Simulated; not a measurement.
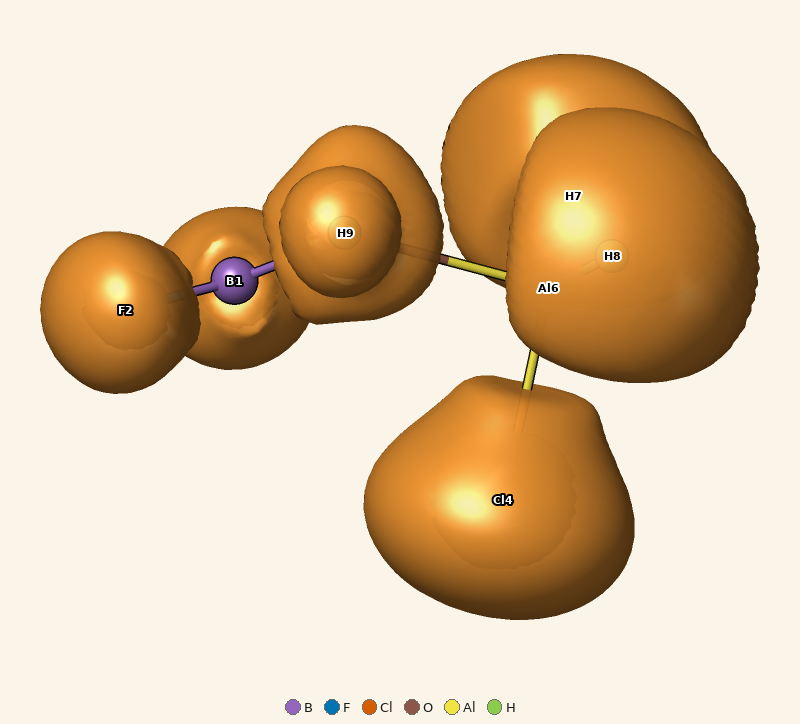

Figure. AlBClF2H3O. Isosurface of the ELF at 0.75 (orange), seen from one side. Only the valence region is drawn (cores and ρ < 0.01 e/Å³ removed).

These are results of an electronic-structure code, RKS PBE0-D4/6-31G*, not measurements.

Input

```
crystal:
  periodic: [false, false, false]
  atoms:
    - { symbol: B, position_ang: [0.093495, 0.179595, -0.051245] }
    - { symbol: F, position_ang: [-0.588526, 0.37386, 1.058664] }
    - { symbol: F, position_ang: [1.357062, 0.486702, -0.134434] }
    - { symbol: Cl, position_ang: [-0.780723, -0.310253, -1.523908] }
    - { symbol: O, position_ang: [0.001327, -2.223263, 0.930038] }
    - { symbol: Al, position_ang: [-0.984892, -2.887997, -0.337198] }
    - { symbol: H, position_ang: [-0.20798, -3.739859, -1.420471] }
    - { symbol: H, position_ang: [-2.563848, -2.770858, -0.182443] }
    - { symbol: H, position_ang: [-0.453915, -1.678427, 1.606798] }
basis:
  gaussian: { orbitals: "6-31G*" }
hamiltonian:
  xc: pbe0
  dispersion: d4
relax:
  f_tol: 0.03
  max_steps: 50
output:
  orbitals: {}
```

Command:

```sh
dft run input.yaml --threads 2 --pin off --max-ram 3072MiB --backend cpu --events-out ev --progress --plain --runs-dir out
```

The fields are those of the run's last geometry, not of the input's.

Describe the localisation domains.

The ELF exceeds this value in two regions around hydrogen nuclei, one region on Cl in which the atom's valence shell and bonds are merged, two regions on F in which the atom's valence shell and bonds are merged and one joined region spread over several atoms (H, O), in which their bonds and any lone pairs are merged.

Values along some short contacts:
B–F (1.30 Å): the ELF peaks at about 0.85 between the atoms; a polar covalent bond. B–O (1.39 Å): the ELF peaks at about 0.90 between the atoms, as expected for a shared but strongly polarised pair.

Time and hardware: a run of the PBE0-D4/6-31G* relaxation behind this (9 atoms in its input) took 2 min of wall time on 2 threads of Arm Neoverse V1, with a peak memory of 0.23 GiB. The host was shared, and the program was a development build.
